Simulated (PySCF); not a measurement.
C$_{5}$H$_{12}$Si$_{2}$ (SMILES C=C(C)/C([SiH3])=C/[SiH3])

```tsv
atom	x (Å)	y (Å)	z (Å)
C	-2.1949	-0.8155	-0.5934
C	-1.0877	-0.1387	-0.8733
C	-0.8713	0.5301	-2.1978
C	-0.0022	0.0091	0.1146
Si	0.5896	1.7769	0.4383
C	0.4923	-1.0783	0.7197
Si	1.8751	-1.1807	1.9869
H	-2.3483	-1.2733	0.3694
H	-2.9943	-0.9222	-1.3080
H	-0.8599	1.6132	-2.0772
H	0.0897	0.2328	-2.6160
H	-1.6594	0.2636	-2.8981
H	1.5225	2.1897	-0.6172
H	-0.5828	2.6600	0.4135
H	1.2422	1.8690	1.7428
H	0.0609	-2.0340	0.4281
H	1.4967	-0.5194	3.2396
H	2.1203	-2.6014	2.2567
H	3.1017	-0.5716	1.4638
```

Geometry: GFN2-xTB.

All numbers below come from PBE0/def2-SVPD, SCF density, gas phase in PySCF.

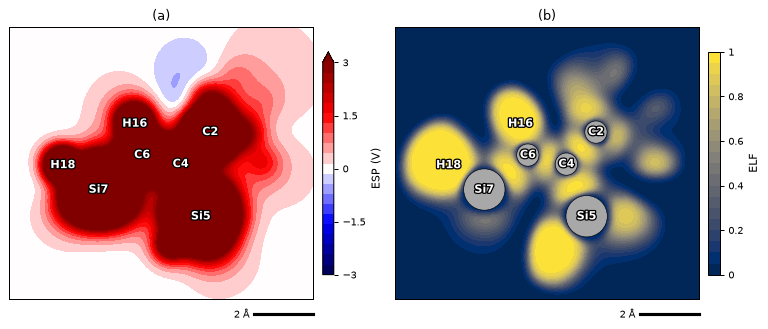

Figure 1. (a) electrostatic potential; (b) ELF on the plane of atoms C4, C6 and H16. Grey discs cover the atomic cores in the ELF map.

Question: Describe what can be read from this map.

Answer: The plane passes through C, Si and H nuclei. C–C (1.34 Å): the ELF peaks at about 0.90 between the atoms: a short, multiple covalent bond. C–Si (1.88 Å): the ELF peaks at about 0.95 between the atoms (localised, covalent bonding). C–H (1.09 Å): the ELF climbs to about 1 towards the hydrogen, as it does in any bond to H (an ordinary covalent bond to hydrogen). C–C (1.48 Å): the ELF peaks at about 0.95 between the atoms; localised, covalent bonding. Si–H (1.47 Å): the ELF climbs to about 1 towards the hydrogen. In this plane, outside the dense part of the molecule, the potential is most negative (−0.5 V) near C1, which lies off the plane.

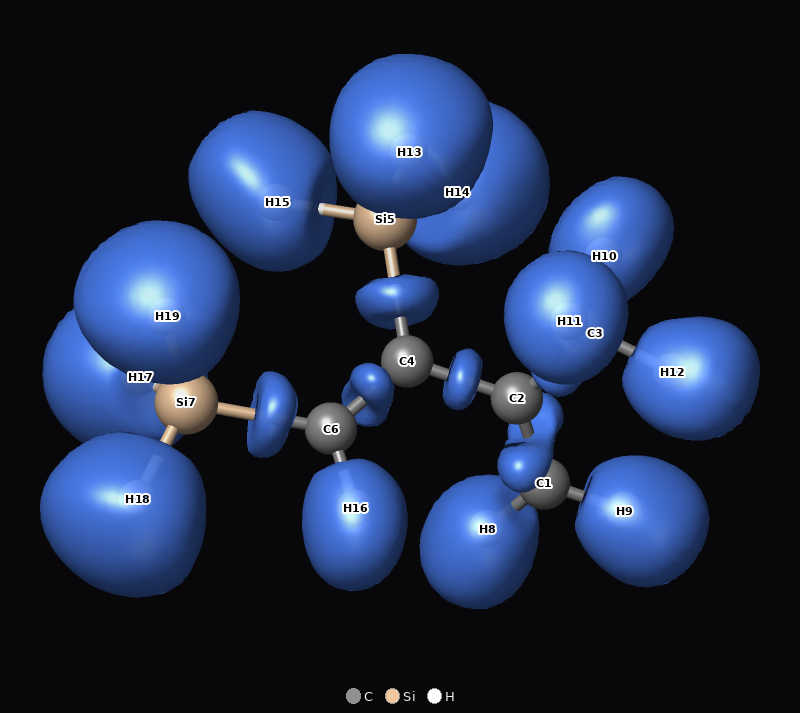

Figure 2. Isosurface of the electron localisation function at 0.85 (blue), seen across its widest extent. Core shells and regions of very low density are left out.

Question: What do the ELF domains correspond to?

Answer: The surface consists of four regions between bonded C–C atoms (shared pairs), two regions between bonded C–Si atoms (shared pairs) and twelve regions around hydrogen nuclei.


C–C (1.33 Å): the ELF peaks at about 0.90 between the atoms; a multiple bond.

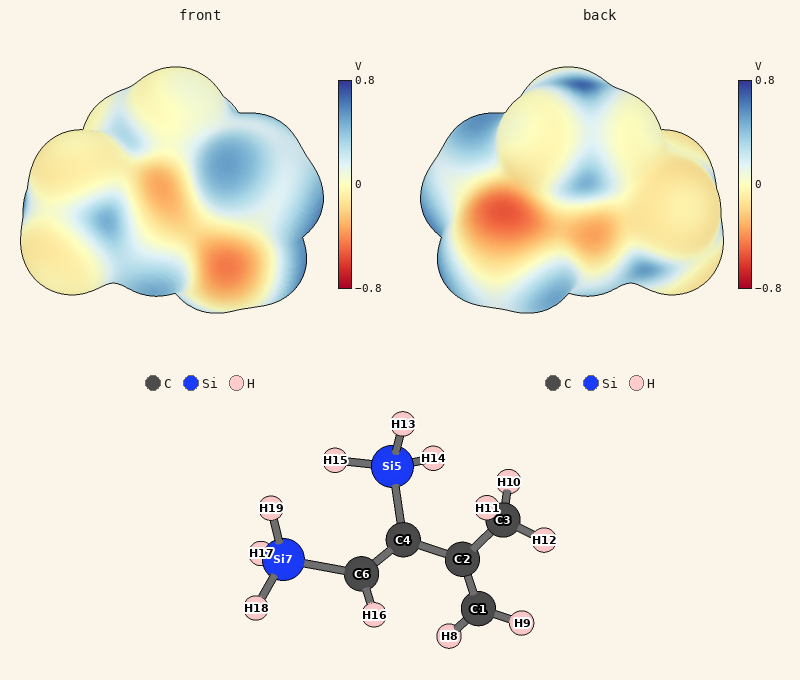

Figure 3. The electrostatic potential painted on the density surface at 0.001 e/bohr³, seen from the front and from behind; red is negative and blue positive. The bare structure is drawn below in the same view.

Question: Which sites attract a positive test charge, and which a negative one?

Answer: A positive charge is drawn to the negative regions and a negative charge to the positive ones. The most negative region (about −0.5 V) lies over the π face of C1 and C2, the most positive (about +0.6 V) over Si5, H9 and H12.

Question: What dipole moment does the calculation give?

Answer: Its dipole moment is 0.88 D.

Run time: the TDDFT PBE0/def2-SVPD run behind this (19 atoms in its input) took 1.7 min (wall time) on one thread of Arm Neoverse V1, with a peak memory of 0.9 GiB. The host was shared, so the time is rough.
